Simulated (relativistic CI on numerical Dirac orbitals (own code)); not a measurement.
## Relativistic CI calculation, with input and output: V²⁺

System: V²⁺.
Method: Dirac-Coulomb-Breit CI, KLI orbitals optimised for each configuration, model QED (radiative potential, 1s self-energy scaled to tabulated hydrogen-like ionisation energies), valence Slater integrals scaled by 0.8, multiplet model of core-to-valence dipole absorption in a parametric crystal field (relativistic CI on numerical Dirac orbitals, in-house).

Results in brief:

| quantity | value |
| --- | --- |
| outcome | converged |
| hardware | 1 CPU thread, shared host |
| CPU time | 2 s |

Remarks:

To bear in mind: free-ion energies, so absolute edge positions are off by a few eV from solids.

The input:
```
atom V  Z=23  charge=2  electrons=21
nucleus A=51  rms_radius_fm=3.6002
hamiltonian dirac-coulomb  breit=on  qed=on  c_scale=1
orbitals kli  potential=per-configuration
slater_scale 0.8
correlation none
mixing on
configurations
  [Ar] 3d3
  [He] 2s2 2p5 3s2 3p6 3d4
end
absorption L2,3 T=300 lorentz=0.4 gauss=0.3
crystal_field Oh 10Dq=16700
```

Launched within a batch (the task file carries these settings):
```bash
python <driver script> task.json out
```

The program writes its results to a structured record and prints no log; tables and figures of this report are taken from that record.

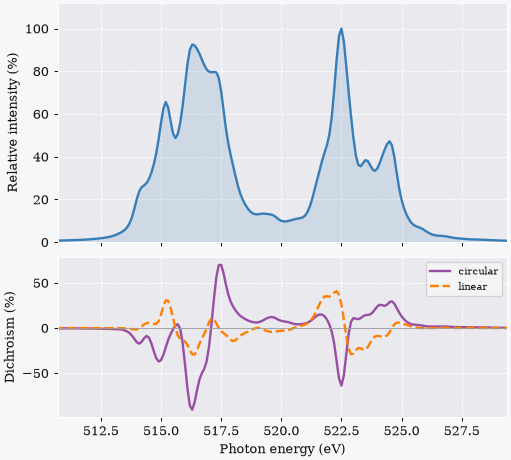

Fig. 1: L₂,₃ X-ray absorption of V²⁺ (vanadium, Z = 23), [Ar] 3d³, in a field of Oh symmetry with 10Dq = 16,700 cm⁻¹. Multiplet model: relativistic Dirac–Coulomb–Breit theory, one configuration a step, Slater integrals scaled by 0.8, 300 K, Voigt broadening (Lorentzian 0.4 eV, Gaussian 0.3 eV full widths), computed with a radial Dirac CI code. Dichroism is for the ground state at zero temperature, magnetised by an exchange field of 10 meV on Sz (linear: z less the mean of x and y). The main maxima lie at 515.2 eV (66), 516.3 eV (93), 522.5 eV (100), 523.5 eV (38) and 524.5 eV (47), heights in % of the largest; the centroid is at 519.2 eV. The ground state has S = 1.50. The circular dichroism (Δm = −1 less Δm = +1) is largest at 516.3 eV, −91 % of the isotropic maximum. The magnetised ground state has ⟨Lz⟩ = 0.04 and ⟨Sz⟩ = −1.50.

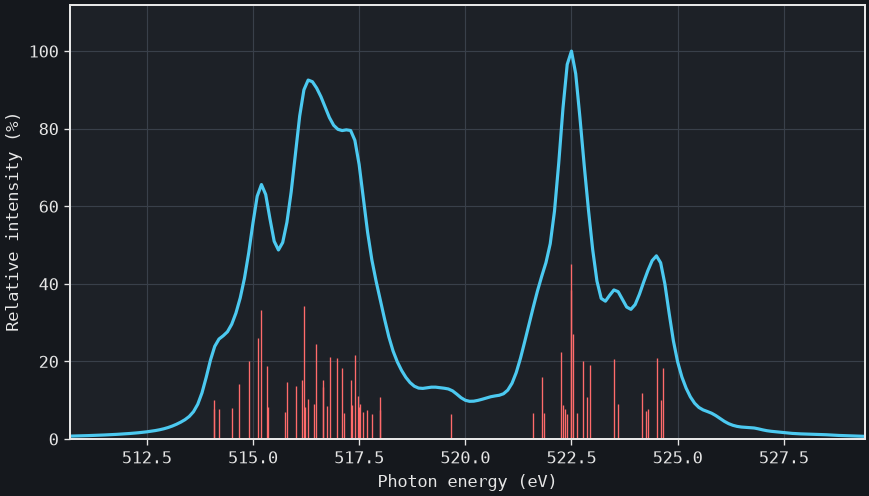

Fig. 2: Sticks are the strongest transitions, on a scale of their own. The ground state has S = 1.50.
